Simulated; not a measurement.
# States layer by layer in Na/Pd(100)

The density of states of Na/Pd(100), projected onto the atoms of each layer (PBEsol, 6 × 6 k-points in the plane). Symbols along the top name the layers, the dashed line is the Fermi level. The brightest or darkest 1 % of values share one colour.

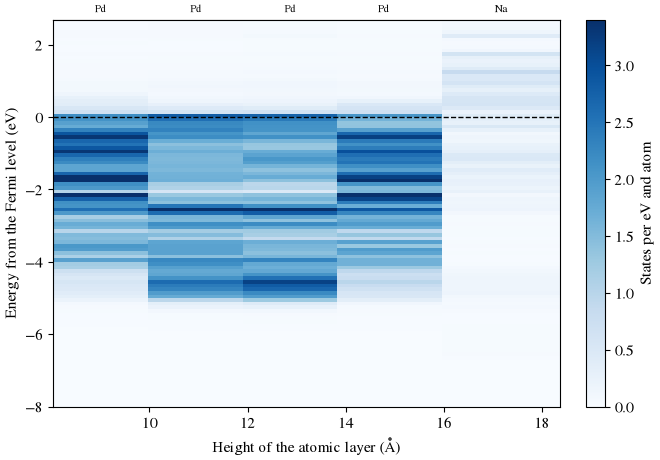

The filled Na states in this window gather around −1.2 eV: 46 % of them lie within 0.75 eV of it. Within 1 eV of the Fermi level the Pd layer at 9.0 Å has the most states, 1.53 per eV and atom, and the Na layer at 17.2 Å (one atom a cell, where full layers have four) the fewest, 0.36. There is one Na atom to 30.3 Å² of surface. Na sits on the upper face alone, on top of metal atoms; whether it would rather sit elsewhere isn't told here. The lower face is bare. Only some of the empty bands were computed, so the map stops below the last of them and may lack states near its top.

Run time: 6.3 min on 4 threads of Arm Neoverse V1, shared host (relaxation of atoms and DOS, PBEsol, NaPd16, 17 atoms, k-mesh 6×6×1, cutoff 420 eV).
